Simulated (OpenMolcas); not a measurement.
# triplet CH3N at 3 levels

Wanted: a comparison of 3 runs (UB3LYP/STO-3G, ROMP2/STO-3G, ROCCSD(T)/STO-3G) of triplet CH3N. 

The results are computed with OpenMolcas 26.06.

## (1) The system as given

CH3N has 5 atoms, charge 0, and is taken as a triplet. SMILES of the parent species: `C=N`. Geometry: relaxed at PBE0-D4/def2-TZVP. That shape belongs to the parent species and isn't relaxed for this state.

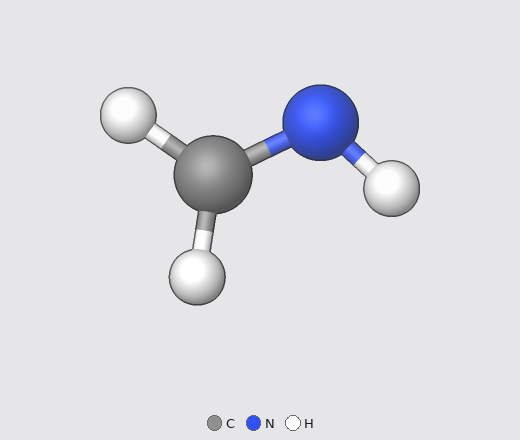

The structure, seen from a chosen angle (carbon grey, nitrogen blue, hydrogen white).

## (2) A single-point energy at UB3LYP/STO-3G (run 1)

run.inp reads:

```
* CH3N Kohn-Sham DFT
>>> EXPORT MOLCAS_PRINT=2

&GATEWAY
  BasLib=$CurrDir
  BasisSet
  C.STO-3G....
  C1 -0.037200 -0.386500 0.038000 angstrom
  End of Basis
  BasisSet
  N.STO-3G....
  N2 0.623200 0.654300 -0.225900 angstrom
  End of Basis
  BasisSet
  H.STO-3G....
  H3 -1.090200 -0.400600 0.342700 angstrom
  H4 0.457500 -1.356900 -0.036200 angstrom
  H5 0.046700 1.489800 -0.118600 angstrom
  End of Basis

&SEWARD
  GridInput
  Grid=UltraFine
  End of Grid

&SCF
  UHF
  Spin=3
  KSDFT=B3LYP
  Thresholds=1e-10 1e-07 1e-07 1e-05
  PrOrbitals=1 1
```

The basis set STO-3G is read from a file made from the Basis Set Exchange's data (not shown).

Run with:

```console
$ export MOLCAS_MEM=1860
$ pymolcas run.inp > run.log
```

What it wrote:

```text
--- Start Module: gateway ---
[...]
--- Stop Module: gateway /rc=_RC_ALL_IS_WELL_ ---
--- Start Module: seward ---
[...]
      Basis functions           13
--- Stop Module: seward /rc=_RC_ALL_IS_WELL_ ---
--- Start Module: scf ---
[...]
       Convergence after  17 Iterations
[...]
::    Total KS-DFT energy                             -93.2197043068
[...]
      Total spin, S                                     1.0003699873
[...]
      Total electronic charge=   16.000000
      Total            charge=   -0.000000
[...]
      Dipole Moment (debye):
      Origin of the operator (angstrom)=    0.2649    0.1466   -0.0867
                   X= -5.8701E-01               Y=  9.2339E-01               Z=  1.0411E-01           Total=  1.0991E+00
      Quadrupole Moment (debye*angstrom):
[...]
--- Stop Module: scf /rc=_RC_ALL_IS_WELL_ ---
[...]
```

Wall time 8.1 s (1 thread of Intel Xeon Platinum 8375C at 2.90GHz (Ice Lake), shared host); peak memory 0.37 GiB.

## (3) A single-point energy at ROMP2/STO-3G (run 2)

run.inp reads:

```
&gateway
 baslib=$CurrDir
 basisset
 C.STO-3G....
 C1 -0.037200 -0.386500 0.038000 angstrom
 End of Basis
 basisset
 N.STO-3G....
 N2 0.623200 0.654300 -0.225900 angstrom
 End of Basis
 basisset
 H.STO-3G....
 H3 -1.090200 -0.400600 0.342700 angstrom
 H4 0.457500 -1.356900 -0.036200 angstrom
 H5 0.046700 1.489800 -0.118600 angstrom
 End of Basis

&seward

&scf
 uhf
 spin=3
 thresholds=1e-10 1e-07 1e-07 1e-05
 prorbitals=1 1

&rasscf
 fileorb=$Project.UnaOrb
 spin=3
 nactel=2 0 0
 inactive=7
 ras2=2
 outorbitals=Canonical
 orblisting=Nothing

&caspt2
 ipea=0.0
 frozen=2
```

The basis set STO-3G is read from a file made from the Basis Set Exchange's data (not shown).

Run with:

```console
$ export MOLCAS_MEM=1860
$ pymolcas run.inp > run.log
```

What it wrote:

```text
--- Start Module: gateway ---
[...]
--- Stop Module: gateway /rc=_RC_ALL_IS_WELL_ ---
[...]
      Basis functions           13
[...]
       Convergence after  32 Iterations
[...]
::    Total SCF energy                                -92.6820513450
[...]
      Total spin, S                                     1.0017988309
[...]
--- Start Module: rasscf ---
[...]
      Number of active orbitals                  2
[...]
      Spin quantum number                      1.0
[...]
      Active orbitals                            2
[...]
      Number of CSFs                             1
[...]
      Number of root(s) required                 1
[...]
      Convergence after  8 iterations
[...]
      printout of CI-coefficients larger than  0.05 for root  1
      energy=     -92.680075
      conf/sym  11     Coeff  Weight
             1  uu   1.00000 1.00000
      Natural orbitals and occupation numbers for root  1
      sym 1:   1.000000   1.000000
      ************************************************************************************************************************
      *                                                    Final results                                                     *
[...]
::    RASSCF root number  1 Total energy:    -92.68007538
[...]
      Total electronic charge=   16.000000
      Total            charge=   -0.000000
[...]
      Dipole Moment (debye):
      Origin of the operator (angstrom)=    0.2649    0.1466   -0.0867
                   X= -4.4565E-01               Y=  9.6161E-01               Z=  6.0599E-02           Total=  1.0616E+00
      Quadrupole Moment (debye*angstrom):
[...]
--- Stop Module: rasscf /rc=_RC_ALL_IS_WELL_ ---
[...]
      E2 (Variational):          -0.0731143269
      Total energy:             -92.7531897101
[...]
      Reference weight:           0.96968
[...]
::    CASPT2 Root  1     Total energy:    -92.75318971
[...]
```

It took 3.3 s on 1 thread of Intel Xeon Platinum 8375C at 2.90GHz (Ice Lake), shared host; peak memory 0.37 GiB.

## (4) The energy at ROCCSD(T)/STO-3G (run 3)

run.input reads:

```
&gateway
baslib=$CurrDir
basisset
C.STO-3G....
C1 -0.037200 -0.386500 0.038000 angstrom
End of Basis
basisset
N.STO-3G....
N2 0.623200 0.654300 -0.225900 angstrom
End of Basis
basisset
H.STO-3G....
H3 -1.090200 -0.400600 0.342700 angstrom
H4 0.457500 -1.356900 -0.036200 angstrom
H5 0.046700 1.489800 -0.118600 angstrom
End of Basis
&seward
&scf
uhf
spin=3
thresholds=1e-10 1e-07 1e-07 1e-05
prorbitals=1 1
&rasscf
fileorb=$Project.UnaOrb
spin=3
nactel=2 0 0
inactive=7
ras2=2
outorbitals=Canonical
orblisting=Nothing
&motra
jobiph
frozen=2
&ccsdt
cct
triples=3
iterations=80
accuracy=1e-08
extrapolation=5 4
```

The basis set STO-3G is read from a file made from the Basis Set Exchange's data (not shown).

Run with:

```console
$ export MOLCAS_MEM=1860
$ pymolcas run.input > run.log
```

What it wrote:

```text
--- Start Module: gateway ---
[...]
--- Stop Module: gateway /rc=_RC_ALL_IS_WELL_ ---
[...]
      Basis functions           13
[...]
       Convergence after  32 Iterations
[...]
::    Total SCF energy                                -92.6820513450
[...]
      Total spin, S                                     1.0017988309
[...]
      Number of active orbitals                  2
[...]
      Spin quantum number                      1.0
[...]
      Active orbitals                            2
[...]
      Number of CSFs                             1
[...]
      Number of root(s) required                 1
[...]
      Convergence after  8 iterations
[...]
      printout of CI-coefficients larger than  0.05 for root  1
      energy=     -92.680075
      conf/sym  11     Coeff  Weight
             1  uu   1.00000 1.00000
      Natural orbitals and occupation numbers for root  1
      sym 1:   1.000000   1.000000
      ************************************************************************************************************************
      *                                                    Final results                                                     *
[...]
::    RASSCF root number  1 Total energy:    -92.68007538
[...]
      Total electronic charge=   16.000000
      Total            charge=   -0.000000
[...]
      Dipole Moment (debye):
      Origin of the operator (angstrom)=    0.2649    0.1466   -0.0867
                   X= -4.4565E-01               Y=  9.6161E-01               Z=  6.0599E-02           Total=  1.0616E+00
      Quadrupole Moment (debye*angstrom):
[...]
--- Start Module: motra ---
[...]
      Convergence after                    16  Iterations
      Total energy (diff) :     -92.77654740       0.00000001
[...]
 METHOD                       : CCSD+T(CCSD)+<T3(1)WT1>+<T3(1)UT2> = CCSD(T)
[...]
       CCSD     =       -92.7765474008945
[...]
```

Wall time 3.3 s (1 thread of Intel Xeon Platinum 8375C at 2.90GHz (Ice Lake), shared host); peak memory 0.37 GiB.

## (5) The series

```csv
run,level,integration grid,frozen core orbitals,energy (Eh),wall time
1,UB3LYP/STO-3G,UltraFine,–,-93.219704,8.1 s
2,ROMP2/STO-3G,–,2,-92.753190,3.3 s
3,ROCCSD(T)/STO-3G,–,2,-92.777332,3.3 s
```

## (6) Summary of results

| quantity | value |
| --- | --- |
| run 3: total energy | -92.77733 Eh |
| run 3: (T) correction | -0.78 mEh |

What this shows: In runs 1, 2, 3 the basis is minimal, so the values are rough. All runs together took 15 s, the longest 8.1 s.
